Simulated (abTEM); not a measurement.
# V₃Pt along [110]: contrast against defocus

V₃Pt in the cubic space group Pm3̄m; a = 3.837 Å. Simulated picture (abTEM, multislice) for a parallel beam of 300 keV electrons through 22 Å of crystal, with a spherical aberration of 10 µm and a 35 mrad aperture. Underfocus counts as positive. On the right, the intensity at the marked columns in five pictures at separate settings of the focus.

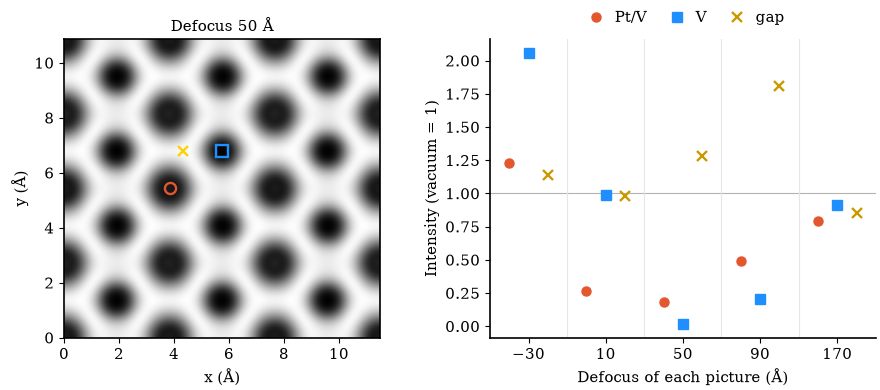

The V column is dark at a defocus of 50 Å (0.02 of the vacuum level) and bright at −30 Å (2.06). So a spot's brightness alone doesn't tell whether an atom sits there. In the picture shown, the darkest of these places is the V column (0.02) and the brightest the gap (1.28). The run says nothing on whether this crystal structure is the stable one.

Measured cost: 8.8 s on 1 thread of Arm Neoverse N1, shared host (abTEM, HRTEM image, V3Pt).
